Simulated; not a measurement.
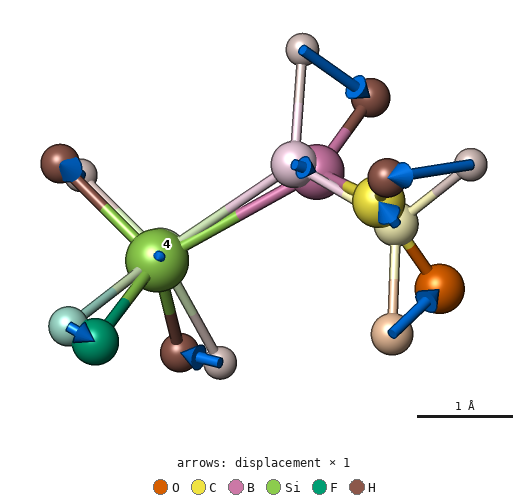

A relaxation of CH4BFOSi (coarse preliminary run). The starting structure is drawn faded, the final one solid; blue arrows show the displacements, at their true length. The two geometries are superimposed by the best rigid fit.

Style: ball-and-stick. Shown at a tilt.

The start comes from a force field.

These are results of RKS PBE-D4/def2-SVP, not measurements. Settings: force threshold 0.03 eV/Å; at most 200 steps.

What did the optimiser do to the structure, and how much energy did it gain?

After 15 accepted moves (17 points after the start) the energy has fallen by 1.051 eV. Largest force component: 5 eV/Å at the start, 0.013 eV/Å at the end. The line search rejected the trial steps at points 3, 10 of the run, counted from 0. An H atom moves most after the best rigid fit: 1.24 Å. By element the largest moves are H 1.24 Å, O 0.87 Å, C 0.37 Å, F 0.34 Å, B 0.32 Å, Si 0.09 Å. Some distances before and after: B–O 2.353 → 1.959 Å, B–Si 1.894 → 2.007 Å, F–Si 1.737 → 1.651 Å, C–O 1.177 → 1.245 Å. Among the angles between lasting bonds that change: O–C–B 118.4° → 89.3°, B–C–H 120.5° → 147.8°, B–Si–H 107.3° → 112.6°. Among other motions, groups turn about B–C by about 90°, B–Si by about 50°. The run took roughly 70 core-seconds on a shared host.
